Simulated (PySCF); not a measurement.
C$_{5}$H$_{5}$F$_{3}$O$_{2}$

Input

```
{"job": {"kind": "nmr", "xc": "PBE0", "basis": "pcSseg-1"}, "charge": 0, "multiplicity": 1}
C     -1.015347    -1.546698     0.399436
C     -0.938177    -0.246710     0.137825
C      0.345215     0.482754    -0.023699
O      0.458437     1.676097     0.024466
O      1.376030    -0.364786    -0.251952
C      2.656022     0.183232    -0.315344
F      3.243211     0.091840     0.908740
C     -2.162569     0.625826    -0.011814
F     -3.218856     0.118665     0.661505
F     -2.540562     0.680444    -1.315590
H     -1.969263    -2.031309     0.529314
H     -0.127920    -2.145890     0.504615
H      2.626631     1.246798    -0.589349
H      3.248562    -0.418127    -1.012551
H     -1.985827     1.655854     0.332487
```

Launched as:

```sh
OMP_NUM_THREADS=1 python probes_run.py task.json out
```

Geometry: GFN2-xTB.

These are results of PBE0/pcSseg-1, SCF density, gas phase, non-relativistic (PySCF 2.14.0), not measurements.

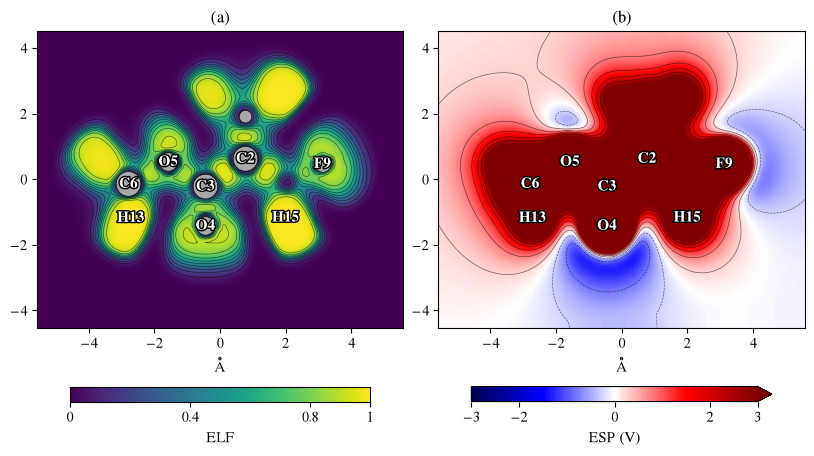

Figure 1. (a) electron localisation function; (b) molecular electrostatic potential on the plane of atoms C2, C3 and O5. Grey discs cover the atomic cores in the ELF map.

Q: What does the map show?

A:
- The plane passes through C, O, F and H nuclei.
- C–O (1.20 Å): the ELF peaks at about 0.85 between the atoms; a multiple bond.
- C–H (1.10 Å): the ELF climbs to about 1 towards the hydrogen, as it does in any bond to H: a covalent bond by its length.
- C–O (1.35 Å): the ELF peaks at about 0.90 between the atoms (a polar covalent bond).
- C–C (1.49 Å): the ELF peaks at about 0.95 between the atoms (a covalent bond).
- The ELF also peaks beside O4, F9 and O5, away from the bonds: lone-pair regions.
- In this plane, outside the dense part of the molecule, the potential is most negative (−1.3 V) near O4.

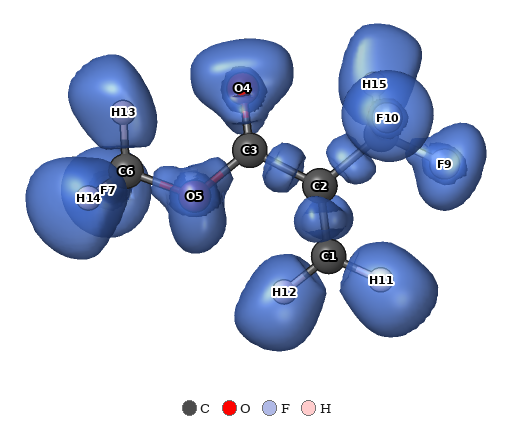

Figure 2. Isosurface of the electron localisation function at 0.75 (blue), seen at a tilt. Core shells and regions of very low density are left out.

Q: Describe the localisation domains.

A: The surface consists of three regions between bonded C–C atoms (shared pairs), five regions around hydrogen nuclei, three regions on F in which the atom's valence shell and bonds are merged and two regions on O in which the atom's valence shell and bonds are merged. Along the contacts the grid gives the following. C–C (1.33 Å): the ELF peaks at about 0.95 between the atoms; a short, multiple covalent bond.

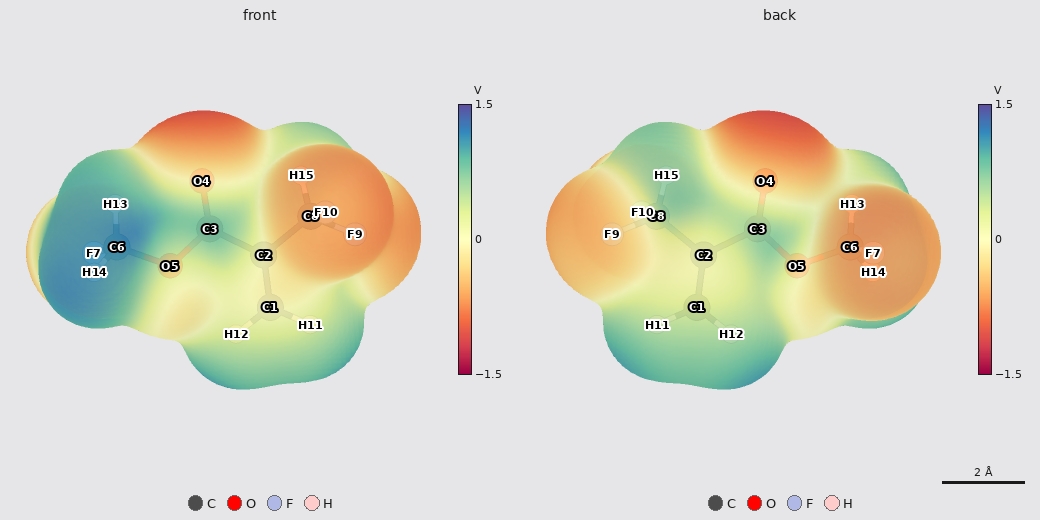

Figure 3. The molecular electrostatic potential painted on the density surface at 0.001 e/bohr³, seen from the front and from behind; the colour scale runs from red (negative) to blue (positive).

Q: Which sites attract a positive test charge, and which a negative one?

A: A positive charge is drawn to the negative regions and a negative charge to the positive ones. The most negative region (about −1.0 V) lies over O4, the most positive (about +1.2 V) over C6 and H14. O4 is a likely acceptor of a hydrogen bond.

The PBE0/pcSseg-1 NMR shielding run behind this (15 atoms in its input) took 35 s of wall time on one thread of Arm Neoverse V1, with a peak memory of 0.84 GiB. The host was shared with other jobs.
